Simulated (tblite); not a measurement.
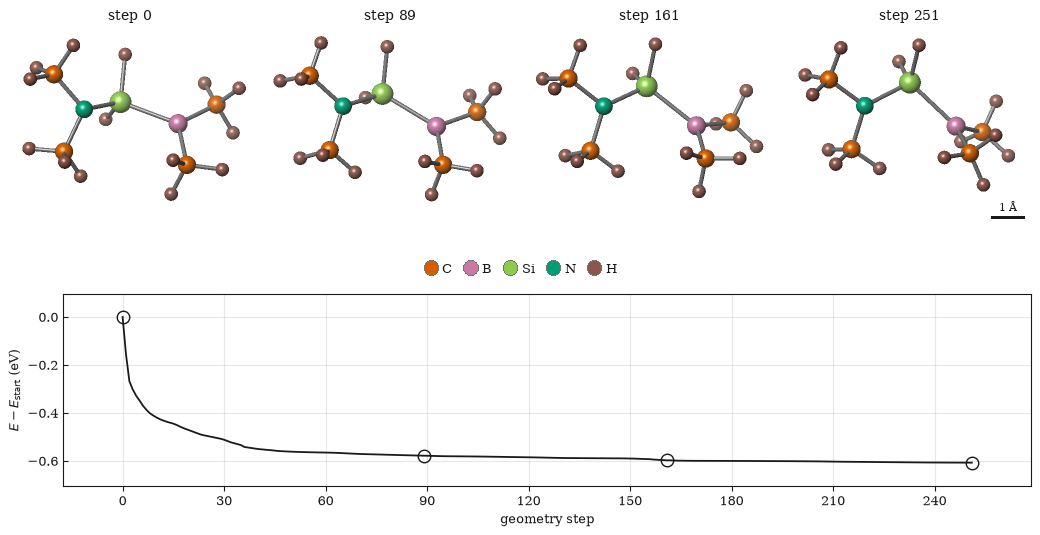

Frames of a relaxation of C$_{4}$H$_{14}$BNSi, marked on the history of the run. Style: ball-and-stick. Shown at a tilt.

Theory: GFN2-xTB geometry optimisation, gas phase in tblite. 

Question: Describe the path.

Answer: The atom that moves furthest after the best rigid fit is an H atom (2.00 Å). Largest moves by element: H 2.00 Å, C 1.05 Å, Si 0.80 Å, N 0.19 Å, B 0.10 Å. Near-neighbour distances that change, for instance: B–Si 1.934 → 1.966 Å, H–Si 1.460 → 1.491 Å, N–Si 1.763 → 1.733 Å, B–C 1.604 → 1.576 Å. Among the angles between lasting bonds that change: B–Si–H 105.9° → 115.3°, Si–N–C 112.2° → 120.7°, B–C–H 107.2° → 115.1°. Among other motions, groups turn about B–C by about 80°, B–Si by about 75°, B–C by about 50°. Over 251 geometry steps the energy falls by 0.607 eV. The run took 2 s on 1 thread of Arm Neoverse V1, with other jobs on the host. From step 0 to 89: an H atom moves most (0.77 Å), energy −0.578 eV. From step 89 to 161: an H atom moves most (1.03 Å), energy −0.019 eV. From step 161 to 251: H atoms move most (0.83 Å), energy −0.010 eV.
